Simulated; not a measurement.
# SiH₅F: molecular dynamics (part 1 of 5)

- system: SiH₅F
- method: RKS B3LYP/def2-SVP

It belongs to a series of runs on one base structure; here: dynamics from the highest image of the converged band. Figures and captions count atoms from 1; the log counts them from 0 in places.

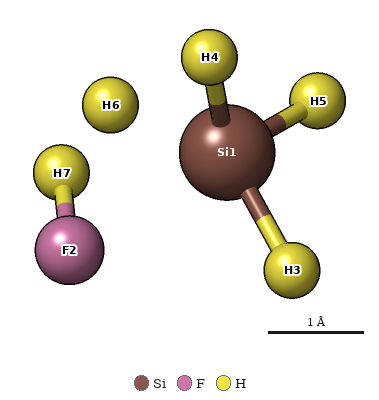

The structure as given in the input (ball-and-stick view, seen at a tilt; atoms are numbered from 1 in the order of the input).

**Results in brief**

| quantity | value |
| --- | --- |
| outcome | finished |
| mean temperature over the second half | 2857 K |
| trajectory | 200 steps, 100 fs |
| ensemble | nve |
| temperature in the input | 300.0 K |
| time step | 0.5 fs |
| potential energy (last step) | −10671.4695 eV |
| mean-field energy (last step) | −10671.4695 eV |
| largest force (length of the vector) (last step) | 4.199 eV/Å |
| hardware | 1 thread of Arm Neoverse V1, 24 GiB of memory available, shared host |
| wall time | 3.8 min |
| peak memory | 0.098 GiB |

So short a trajectory is not equilibrated.

**Input**
```yaml
crystal:
  periodic: [false, false, false]
  atoms:
    - { symbol: Si, position_ang: [-0.158366, -0.033234, -0.041209] }
    - { symbol: F, position_ang: [-0.198245, 0.449202, 1.862874] }
    - { symbol: H, position_ang: [1.291406, -0.292524, 0.185917] }
    - { symbol: H, position_ang: [-0.427937, 1.297603, -0.633987] }
    - { symbol: H, position_ang: [-0.540239, -1.098481, -1.024404] }
    - { symbol: H, position_ang: [-1.686677, -0.359633, 0.679232] }
    - { symbol: H, position_ang: [-1.214244, 0.037068, 1.483075] }
basis:
  gaussian: { orbitals: def2-SVP }
hamiltonian:
  xc: b3lyp
md:
  timestep: 0.5
  n_steps: 200
  ensemble: nve
  temperature: 300.0
  initial_velocities: maxwell_boltzmann
  seed: 11539
```

Launched with:
```bash
dft run input.yaml --threads 1 --pin off --max-ram 2048MiB --backend cpu --events-out ev --progress --plain --runs-dir out
```

**Log**
```
Engine: dft, aarch64-unknown-linux-gnu
Functional definition: B3LYP
  parameter a0 = 0.2
  parameter ax = 0.72
  parameter ac = 0.81
  exchange = (1 - a0 - ax)*slater_x + ax*b88_x + a0*exact_x
  correlation = (1 - ac)*vwn_rpa_c + ac*lyp_c
590 factors; integrals over basis functions are off by at most 5.7e-4 eV
mean field evaluation 1: about -10668.8989 eV, gradient 2.7e1 eV
mean field evaluation 2: about -10666.7761 eV, gradient 4.7e1 eV
mean field evaluation 4: about -10670.0646 eV, gradient 5.3e-1 eV
mean field evaluation 8: about -10670.0676 eV, gradient 3.8e-3 eV
mean field -10670.06757550 eV, -392.1177509680 hartree, gradient 7.5e-5 eV, S^2 0.000000; 0 other end points of the search recorded, 0 dependent functions left out
the calculation of the forces begins
reference -10670.06778238 eV, -392.1177585709 hartree; 14, 14 occupied and 43, 43 virtual orbitals, 590 factors
md step     0: t =     0.00 fs  T =   300.0 K  F+E_penalty+E_count = -10670.06757550 eV  E_kin = 0.193890 eV  conserved = -10669.87368550 eV  (19 SCF iters)
these checks for a lower state are left out or cut short: starts, cluster_reference, orbital_swaps, neighbouring_geometries, increment
590 factors; integrals over basis functions are off by at most 5.3e-4 eV
mean field evaluation 16: about -10670.0612 eV, gradient 1.5e-5 eV
mean field -10670.06122561 eV, -392.1175176138 hartree, gradient 1.9e-5 eV, S^2 0.000000; 0 other end points of the search recorded, 0 dependent functions left out
the calculation of the forces begins
reference -10670.06143248 eV, -392.1175252164 hartree; 14, 14 occupied and 43, 43 virtual orbitals, 590 factors
md step     1: t =     0.50 fs  T =   290.2 K  F+E_penalty+E_count = -10670.06122561 eV  E_kin = 0.187558 eV  conserved = -10669.87366773 eV  (22 SCF iters)
[... from here on the SCF iterations and repeated set-up lines of each step are left out, up to the last step ...]
md step     2: t =     1.00 fs  T =   261.9 K  F+E_penalty+E_count = -10670.04278320 eV  E_kin = 0.169272 eV  conserved = -10669.87351163 eV  (22 SCF iters)
md step     3: t =     1.50 fs  T =   219.2 K  F+E_penalty+E_count = -10670.01491739 eV  E_kin = 0.141688 eV  conserved = -10669.87322891 eV  (22 SCF iters)
md step     4: t =     2.00 fs  T =   169.2 K  F+E_penalty+E_count = -10669.98224614 eV  E_kin = 0.109381 eV  conserved = -10669.87286531 eV  (22 SCF iters)
md step     5: t =     2.50 fs  T =   120.8 K  F+E_penalty+E_count = -10669.95058260 eV  E_kin = 0.078082 eV  conserved = -10669.87250046 eV  (22 SCF iters)
md step     6: t =     3.00 fs  T =    82.7 K  F+E_penalty+E_count = -10669.92569411 eV  E_kin = 0.053467 eV  conserved = -10669.87222665 eV  (22 SCF iters)
md step     7: t =     3.50 fs  T =    61.5 K  F+E_penalty+E_count = -10669.91188534 eV  E_kin = 0.039769 eV  conserved = -10669.87211647 eV  (20 SCF iters)
md step     8: t =     4.00 fs  T =    59.9 K  F+E_penalty+E_count = -10669.91089415 eV  E_kin = 0.038701 eV  conserved = -10669.87219273 eV  (20 SCF iters)
md step     9: t =     4.50 fs  T =    76.0 K  F+E_penalty+E_count = -10669.92154107 eV  E_kin = 0.049121 eV  conserved = -10669.87241986 eV  (21 SCF iters)
md step    10: t =     5.00 fs  T =   104.5 K  F+E_penalty+E_count = -10669.94025965 eV  E_kin = 0.067537 eV  conserved = -10669.87272219 eV  (22 SCF iters)
md step    11: t =     5.50 fs  T =   138.1 K  F+E_penalty+E_count = -10669.96224130 eV  E_kin = 0.089224 eV  conserved = -10669.87301712 eV  (22 SCF iters)
md step    12: t =     6.00 fs  T =   169.4 K  F+E_penalty+E_count = -10669.98270784 eV  E_kin = 0.109464 eV  conserved = -10669.87324344 eV  (22 SCF iters)
md step    13: t =     6.50 fs  T =   192.7 K  F+E_penalty+E_count = -10669.99788419 eV  E_kin = 0.124512 eV  conserved = -10669.87337242 eV  (22 SCF iters)
md step    14: t =     7.00 fs  T =   204.4 K  F+E_penalty+E_count = -10670.00548659 eV  E_kin = 0.132082 eV  conserved = -10669.87340446 eV  (22 SCF iters)
md step    15: t =     7.50 fs  T =   203.3 K  F+E_penalty+E_count = -10670.00477382 eV  E_kin = 0.131418 eV  conserved = -10669.87335625 eV  (22 SCF iters)
md step    16: t =     8.00 fs  T =   190.4 K  F+E_penalty+E_count = -10669.99633308 eV  E_kin = 0.123086 eV  conserved = -10669.87324716 eV  (22 SCF iters)
md step    17: t =     8.50 fs  T =   168.2 K  F+E_penalty+E_count = -10669.98177348 eV  E_kin = 0.108677 eV  conserved = -10669.87309674 eV  (21 SCF iters)
md step    18: t =     9.00 fs  T =   140.0 K  F+E_penalty+E_count = -10669.96341274 eV  E_kin = 0.090489 eV  conserved = -10669.87292406 eV  (22 SCF iters)
md step    19: t =     9.50 fs  T =   110.2 K  F+E_penalty+E_count = -10669.94397841 eV  E_kin = 0.071233 eV  conserved = -10669.87274551 eV  (22 SCF iters)
md step    20: t =    10.00 fs  T =    83.1 K  F+E_penalty+E_count = -10669.92631797 eV  E_kin = 0.053738 eV  conserved = -10669.87257948 eV  (22 SCF iters)
md step    21: t =    10.50 fs  T =    62.9 K  F+E_penalty+E_count = -10669.91308915 eV  E_kin = 0.040644 eV  conserved = -10669.87244517 eV  (22 SCF iters)
md step    22: t =    11.00 fs  T =    52.7 K  F+E_penalty+E_count = -10669.90644294 eV  E_kin = 0.034082 eV  conserved = -10669.87236061 eV  (22 SCF iters)
md step    23: t =    11.50 fs  T =    54.8 K  F+E_penalty+E_count = -10669.90773206 eV  E_kin = 0.035393 eV  conserved = -10669.87233943 eV  (22 SCF iters)
md step    24: t =    12.00 fs  T =    69.5 K  F+E_penalty+E_count = -10669.91729493 eV  E_kin = 0.044907 eV  conserved = -10669.87238789 eV  (23 SCF iters)
md step    25: t =    12.50 fs  T =    95.7 K  F+E_penalty+E_count = -10669.93435926 eV  E_kin = 0.061856 eV  conserved = -10669.87250370 eV  (22 SCF iters)
md step    26: t =    13.00 fs  T =   130.6 K  F+E_penalty+E_count = -10669.95708743 eV  E_kin = 0.084412 eV  conserved = -10669.87267569 eV  (22 SCF iters)
md step    27: t =    13.50 fs  T =   170.0 K  F+E_penalty+E_count = -10669.98276553 eV  E_kin = 0.109881 eV  conserved = -10669.87288433 eV  (22 SCF iters)
md step    28: t =    14.00 fs  T =   208.9 K  F+E_penalty+E_count = -10670.00812457 eV  E_kin = 0.135021 eV  conserved = -10669.87310345 eV  (22 SCF iters)
md step    29: t =    14.50 fs  T =   242.1 K  F+E_penalty+E_count = -10670.02977434 eV  E_kin = 0.156475 eV  conserved = -10669.87329951 eV  (22 SCF iters)
md step    30: t =    15.00 fs  T =   265.0 K  F+E_penalty+E_count = -10670.04473536 eV  E_kin = 0.171300 eV  conserved = -10669.87343518 eV  (22 SCF iters)
md step    31: t =    15.50 fs  T =   274.7 K  F+E_penalty+E_count = -10670.05102729 eV  E_kin = 0.177553 eV  conserved = -10669.87347424 eV  (22 SCF iters)
md step    32: t =    16.00 fs  T =   270.5 K  F+E_penalty+E_count = -10670.04823181 eV  E_kin = 0.174843 eV  conserved = -10669.87338850 eV  (22 SCF iters)
md step    33: t =    16.50 fs  T =   254.9 K  F+E_penalty+E_count = -10670.03789474 eV  E_kin = 0.164722 eV  conserved = -10669.87317291 eV  (22 SCF iters)
md step    34: t =    17.00 fs  T =   233.2 K  F+E_penalty+E_count = -10670.02356838 eV  E_kin = 0.150713 eV  conserved = -10669.87285524 eV  (22 SCF iters)
md step    35: t =    17.50 fs  T =   213.3 K  F+E_penalty+E_count = -10670.01033622 eV  E_kin = 0.137836 eV  conserved = -10669.87249979 eV  (22 SCF iters)
md step    36: t =    18.00 fs  T =   203.6 K  F+E_penalty+E_count = -10670.00379621 eV  E_kin = 0.131603 eV  conserved = -10669.87219364 eV  (22 SCF iters)
md step    37: t =    18.50 fs  T =   211.5 K  F+E_penalty+E_count = -10670.00872788 eV  E_kin = 0.136711 eV  conserved = -10669.87201679 eV  (22 SCF iters)
md step    38: t =    19.00 fs  T =   241.2 K  F+E_penalty+E_count = -10670.02788422 eV  E_kin = 0.155873 eV  conserved = -10669.87201090 eV  (22 SCF iters)
md step    39: t =    19.50 fs  T =   292.7 K  F+E_penalty+E_count = -10670.06136358 eV  E_kin = 0.189197 eV  conserved = -10669.87216611 eV  (22 SCF iters)
md step    40: t =    20.00 fs  T =   362.6 K  F+E_penalty+E_count = -10670.10676157 eV  E_kin = 0.234328 eV  conserved = -10669.87243371 eV  (22 SCF iters)
md step    41: t =    20.50 fs  T =   444.3 K  F+E_penalty+E_count = -10670.15992563 eV  E_kin = 0.287171 eV  conserved = -10669.87275473 eV  (22 SCF iters)
md step    42: t =    21.00 fs  T =   530.4 K  F+E_penalty+E_count = -10670.21589650 eV  E_kin = 0.342813 eV  conserved = -10669.87308329 eV  (22 SCF iters)
md step    43: t =    21.50 fs  T =   613.2 K  F+E_penalty+E_count = -10670.26969715 eV  E_kin = 0.396310 eV  conserved = -10669.87338752 eV  (22 SCF iters)
md step    44: t =    22.00 fs  T =   686.0 K  F+E_penalty+E_count = -10670.31696420 eV  E_kin = 0.443345 eV  conserved = -10669.87361949 eV  (22 SCF iters)
md step    45: t =    22.50 fs  T =   744.4 K  F+E_penalty+E_count = -10670.35479522 eV  E_kin = 0.481108 eV  conserved = -10669.87368752 eV  (22 SCF iters)
md step    46: t =    23.00 fs  T =   788.6 K  F+E_penalty+E_count = -10670.38316226 eV  E_kin = 0.509690 eV  conserved = -10669.87347180 eV  (22 SCF iters)
md step    47: t =    23.50 fs  T =   825.6 K  F+E_penalty+E_count = -10670.40650626 eV  E_kin = 0.533563 eV  conserved = -10669.87294339 eV  (22 SCF iters)
md step    48: t =    24.00 fs  T =   868.7 K  F+E_penalty+E_count = -10670.43377531 eV  E_kin = 0.561462 eV  conserved = -10669.87231298 eV  (22 SCF iters)
md step    49: t =    24.50 fs  T =   933.0 K  F+E_penalty+E_count = -10670.47498120 eV  E_kin = 0.603005 eV  conserved = -10669.87197626 eV  (22 SCF iters)
md step    50: t =    25.00 fs  T =  1026.1 K  F+E_penalty+E_count = -10670.53536072 eV  E_kin = 0.663199 eV  conserved = -10669.87216189 eV  (22 SCF iters)
md step    51: t =    25.50 fs  T =  1144.2 K  F+E_penalty+E_count = -10670.61216550 eV  E_kin = 0.739496 eV  conserved = -10669.87266999 eV  (22 SCF iters)
md step    52: t =    26.00 fs  T =  1275.8 K  F+E_penalty+E_count = -10670.69760863 eV  E_kin = 0.824523 eV  conserved = -10669.87308543 eV  (22 SCF iters)
md step    53: t =    26.50 fs  T =  1410.9 K  F+E_penalty+E_count = -10670.78501464 eV  E_kin = 0.911845 eV  conserved = -10669.87316971 eV  (22 SCF iters)
md step    54: t =    27.00 fs  T =  1546.7 K  F+E_penalty+E_count = -10670.87259343 eV  E_kin = 0.999617 eV  conserved = -10669.87297630 eV  (22 SCF iters)
md step    55: t =    27.50 fs  T =  1686.8 K  F+E_penalty+E_count = -10670.96291503 eV  E_kin = 1.090210 eV  conserved = -10669.87270472 eV  (22 SCF iters)
md step    56: t =    28.00 fs  T =  1837.3 K  F+E_penalty+E_count = -10671.05996671 eV  E_kin = 1.187418 eV  conserved = -10669.87254839 eV  (22 SCF iters)
md step    57: t =    28.50 fs  T =  2001.4 K  F+E_penalty+E_count = -10671.16611204 eV  E_kin = 1.293481 eV  conserved = -10669.87263104 eV  (21 SCF iters)
md step    58: t =    29.00 fs  T =  2177.1 K  F+E_penalty+E_count = -10671.28007585 eV  E_kin = 1.407078 eV  conserved = -10669.87299746 eV  (21 SCF iters)
md step    59: t =    29.50 fs  T =  2355.9 K  F+E_penalty+E_count = -10671.39624050 eV  E_kin = 1.522640 eV  conserved = -10669.87360048 eV  (21 SCF iters)
md step    60: t =    30.00 fs  T =  2524.0 K  F+E_penalty+E_count = -10671.50549976 eV  E_kin = 1.631234 eV  conserved = -10669.87426623 eV  (21 SCF iters)
md step    61: t =    30.50 fs  T =  2666.7 K  F+E_penalty+E_count = -10671.59814968 eV  E_kin = 1.723472 eV  conserved = -10669.87467730 eV  (21 SCF iters)
md step    62: t =    31.00 fs  T =  2776.4 K  F+E_penalty+E_count = -10671.66885598 eV  E_kin = 1.794373 eV  conserved = -10669.87448343 eV  (21 SCF iters)
md step    63: t =    31.50 fs  T =  2859.4 K  F+E_penalty+E_count = -10671.72166212 eV  E_kin = 1.848022 eV  conserved = -10669.87364026 eV  (22 SCF iters)
md step    64: t =    32.00 fs  T =  2935.7 K  F+E_penalty+E_count = -10671.77004883 eV  E_kin = 1.897352 eV  conserved = -10669.87269647 eV  (22 SCF iters)
md step    65: t =    32.50 fs  T =  3026.5 K  F+E_penalty+E_count = -10671.82845066 eV  E_kin = 1.956012 eV  conserved = -10669.87243902 eV  (21 SCF iters)
md step    66: t =    33.00 fs  T =  3137.7 K  F+E_penalty+E_count = -10671.90093148 eV  E_kin = 2.027912 eV  conserved = -10669.87301986 eV  (21 SCF iters)
md step    67: t =    33.50 fs  T =  3257.3 K  F+E_penalty+E_count = -10671.97900180 eV  E_kin = 2.105176 eV  conserved = -10669.87382551 eV  (20 SCF iters)
md step    68: t =    34.00 fs  T =  3367.0 K  F+E_penalty+E_count = -10672.05035618 eV  E_kin = 2.176086 eV  conserved = -10669.87427004 eV  (21 SCF iters)
md step    69: t =    34.50 fs  T =  3455.8 K  F+E_penalty+E_count = -10672.10776313 eV  E_kin = 2.233483 eV  conserved = -10669.87428037 eV  (20 SCF iters)
md step    70: t =    35.00 fs  T =  3522.5 K  F+E_penalty+E_count = -10672.15072348 eV  E_kin = 2.276623 eV  conserved = -10669.87410091 eV  (22 SCF iters)
md step    71: t =    35.50 fs  T =  3571.2 K  F+E_penalty+E_count = -10672.18204209 eV  E_kin = 2.308063 eV  conserved = -10669.87397873 eV  (22 SCF iters)
md step    72: t =    36.00 fs  T =  3604.9 K  F+E_penalty+E_count = -10672.20392081 eV  E_kin = 2.329875 eV  conserved = -10669.87404574 eV  (21 SCF iters)
md step    73: t =    36.50 fs  T =  3622.7 K  F+E_penalty+E_count = -10672.21565995 eV  E_kin = 2.341325 eV  conserved = -10669.87433511 eV  (22 SCF iters)
md step    74: t =    37.00 fs  T =  3617.9 K  F+E_penalty+E_count = -10672.21302732 eV  E_kin = 2.338227 eV  conserved = -10669.87480034 eV  (20 SCF iters)
md step    75: t =    37.50 fs  T =  3580.1 K  F+E_penalty+E_count = -10672.18908771 eV  E_kin = 2.313795 eV  conserved = -10669.87529276 eV  (21 SCF iters)
md step    76: t =    38.00 fs  T =  3498.7 K  F+E_penalty+E_count = -10672.13676062 eV  E_kin = 2.261229 eV  conserved = -10669.87553174 eV  (22 SCF iters)
md step    77: t =    38.50 fs  T =  3370.1 K  F+E_penalty+E_count = -10672.05328336 eV  E_kin = 2.178089 eV  conserved = -10669.87519410 eV  (22 SCF iters)
md step    78: t =    39.00 fs  T =  3204.0 K  F+E_penalty+E_count = -10671.94493005 eV  E_kin = 2.070717 eV  conserved = -10669.87421263 eV  (22 SCF iters)
md step    79: t =    39.50 fs  T =  3023.9 K  F+E_penalty+E_count = -10671.82745187 eV  E_kin = 1.954372 eV  conserved = -10669.87307970 eV  (21 SCF iters)
md step    80: t =    40.00 fs  T =  2856.0 K  F+E_penalty+E_count = -10671.71839486 eV  E_kin = 1.845837 eV  conserved = -10669.87255823 eV  (22 SCF iters)
md step    81: t =    40.50 fs  T =  2712.7 K  F+E_penalty+E_count = -10671.62605846 eV  E_kin = 1.753222 eV  conserved = -10669.87283638 eV  (21 SCF iters)
md step    82: t =    41.00 fs  T =  2589.3 K  F+E_penalty+E_count = -10671.54677562 eV  E_kin = 1.673454 eV  conserved = -10669.87332203 eV  (22 SCF iters)
md step    83: t =    41.50 fs  T =  2475.5 K  F+E_penalty+E_count = -10671.47329432 eV  E_kin = 1.599891 eV  conserved = -10669.87340365 eV  (22 SCF iters)
md step    84: t =    42.00 fs  T =  2368.8 K  F+E_penalty+E_count = -10671.40393820 eV  E_kin = 1.530932 eV  conserved = -10669.87300586 eV  (22 SCF iters)
md step    85: t =    42.50 fs  T =  2277.3 K  F+E_penalty+E_count = -10671.34427820 eV  E_kin = 1.471845 eV  conserved = -10669.87243300 eV  (21 SCF iters)
md step    86: t =    43.00 fs  T =  2213.9 K  F+E_penalty+E_count = -10671.30288827 eV  E_kin = 1.430874 eV  conserved = -10669.87201432 eV  (20 SCF iters)
md step    87: t =    43.50 fs  T =  2188.3 K  F+E_penalty+E_count = -10671.28625259 eV  E_kin = 1.414310 eV  conserved = -10669.87194260 eV  (21 SCF iters)
md step    88: t =    44.00 fs  T =  2202.2 K  F+E_penalty+E_count = -10671.29557086 eV  E_kin = 1.423301 eV  conserved = -10669.87226957 eV  (21 SCF iters)
md step    89: t =    44.50 fs  T =  2248.0 K  F+E_penalty+E_count = -10671.32583841 eV  E_kin = 1.452913 eV  conserved = -10669.87292530 eV  (20 SCF iters)
md step    90: t =    45.00 fs  T =  2310.5 K  F+E_penalty+E_count = -10671.36697966 eV  E_kin = 1.493262 eV  conserved = -10669.87371750 eV  (21 SCF iters)
md step    91: t =    45.50 fs  T =  2371.5 K  F+E_penalty+E_count = -10671.40704315 eV  E_kin = 1.532726 eV  conserved = -10669.87431763 eV  (22 SCF iters)
md step    92: t =    46.00 fs  T =  2418.5 K  F+E_penalty+E_count = -10671.43742083 eV  E_kin = 1.563079 eV  conserved = -10669.87434146 eV  (22 SCF iters)
md step    93: t =    46.50 fs  T =  2452.3 K  F+E_penalty+E_count = -10671.45854171 eV  E_kin = 1.584908 eV  conserved = -10669.87363372 eV  (22 SCF iters)
md step    94: t =    47.00 fs  T =  2489.7 K  F+E_penalty+E_count = -10671.48167763 eV  E_kin = 1.609071 eV  conserved = -10669.87260631 eV  (21 SCF iters)
md step    95: t =    47.50 fs  T =  2553.4 K  F+E_penalty+E_count = -10671.52233486 eV  E_kin = 1.650247 eV  conserved = -10669.87208762 eV  (20 SCF iters)
md step    96: t =    48.00 fs  T =  2654.5 K  F+E_penalty+E_count = -10671.58810945 eV  E_kin = 1.715607 eV  conserved = -10669.87250265 eV  (20 SCF iters)
md step    97: t =    48.50 fs  T =  2783.8 K  F+E_penalty+E_count = -10671.67256244 eV  E_kin = 1.799139 eV  conserved = -10669.87342307 eV  (21 SCF iters)
md step    98: t =    49.00 fs  T =  2919.8 K  F+E_penalty+E_count = -10671.76125249 eV  E_kin = 1.887096 eV  conserved = -10669.87415605 eV  (22 SCF iters)
md step    99: t =    49.50 fs  T =  3044.4 K  F+E_penalty+E_count = -10671.84199780 eV  E_kin = 1.967582 eV  conserved = -10669.87441612 eV  (22 SCF iters)
md step   100: t =    50.00 fs  T =  3149.2 K  F+E_penalty+E_count = -10671.90965801 eV  E_kin = 2.035330 eV  conserved = -10669.87432770 eV  (22 SCF iters)
md step   101: t =    50.50 fs  T =  3234.6 K  F+E_penalty+E_count = -10671.96467322 eV  E_kin = 2.090545 eV  conserved = -10669.87412782 eV  (22 SCF iters)
md step   102: t =    51.00 fs  T =  3304.2 K  F+E_penalty+E_count = -10672.00947900 eV  E_kin = 2.135489 eV  conserved = -10669.87399033 eV  (22 SCF iters)
md step   103: t =    51.50 fs  T =  3360.1 K  F+E_penalty+E_count = -10672.04562062 eV  E_kin = 2.171607 eV  conserved = -10669.87401324 eV  (22 SCF iters)
md step   104: t =    52.00 fs  T =  3400.8 K  F+E_penalty+E_count = -10672.07214345 eV  E_kin = 2.197922 eV  conserved = -10669.87422099 eV  (22 SCF iters)
md step   105: t =    52.50 fs  T =  3420.6 K  F+E_penalty+E_count = -10672.08527442 eV  E_kin = 2.210730 eV  conserved = -10669.87454398 eV  (25 SCF iters)
md step   106: t =    53.00 fs  T =  3411.6 K  F+E_penalty+E_count = -10672.07969131 eV  E_kin = 2.204907 eV  conserved = -10669.87478480 eV  (25 SCF iters)
md step   107: t =    53.50 fs  T =  3368.6 K  F+E_penalty+E_count = -10672.05179048 eV  E_kin = 2.177151 eV  conserved = -10669.87463928 eV  (21 SCF iters)
md step   108: t =    54.00 fs  T =  3296.3 K  F+E_penalty+E_count = -10672.00428434 eV  E_kin = 2.130374 eV  conserved = -10669.87390985 eV  (22 SCF iters)
md step   109: t =    54.50 fs  T =  3211.9 K  F+E_penalty+E_count = -10671.94871971 eV  E_kin = 2.075865 eV  conserved = -10669.87285422 eV  (22 SCF iters)
md step   110: t =    55.00 fs  T =  3139.3 K  F+E_penalty+E_count = -10671.90111152 eV  E_kin = 2.028921 eV  conserved = -10669.87219023 eV  (22 SCF iters)
```
